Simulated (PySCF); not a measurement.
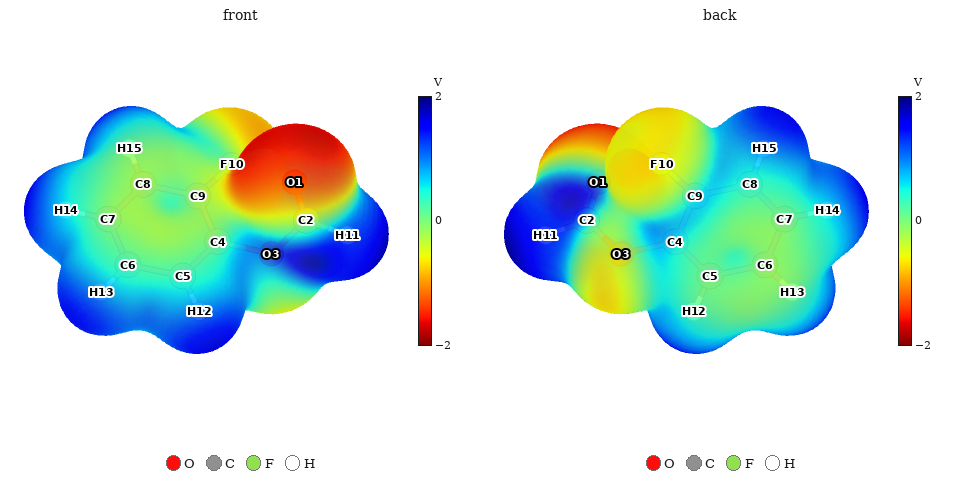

*C$_{7}$H$_{5}$FO$_{2}$. The electrostatic potential painted on the density surface at 0.004 e/bohr³, seen from the front and from behind; red is negative and blue positive.*

Geometry: PBE0-D3(BJ)/def2-SVP.

The calculation used CAM-B3LYP/def2-SVPD, SCF density, gas phase in PySCF.

| atom | x (Å) | y (Å) | z (Å) |
| --- | --- | --- | --- |
| O | 3.3428 | 0.7588 | 1.8149 |
| C | 3.6183 | 0.4014 | 0.7143 |
| O | 2.7330 | 0.0767 | -0.2530 |
| C | 1.3912 | 0.2241 | 0.0225 |
| C | 0.5657 | -0.8926 | 0.0523 |
| C | -0.8011 | -0.7406 | 0.2796 |
| C | -1.3366 | 0.5297 | 0.4842 |
| C | -0.5105 | 1.6526 | 0.4557 |
| C | 0.8473 | 1.4940 | 0.2216 |
| F | 1.6473 | 2.5524 | 0.1731 |
| H | 4.6403 | 0.2668 | 0.3066 |
| H | 1.0144 | -1.8746 | -0.1082 |
| H | -1.4471 | -1.6203 | 0.3005 |
| H | -2.4061 | 0.6527 | 0.6672 |
| H | -0.9005 | 2.6602 | 0.6104 |

### Describe the electrostatic potential map.

The most negative region (about −1.7 V) lies over O1, the most positive (about +1.8 V) over C2 and H11. O1 is a likely acceptor of a hydrogen bond.

### How polar is the molecule by this calculation?

Its dipole moment is 2.47 D.

Time and hardware: the TDDFT CAM-B3LYP/def2-SVPD run behind this (15 atoms in its input) needed 91 s on one thread of Arm Neoverse V1, with a peak memory of 1.2 GiB. The host was shared, so the time is rough.
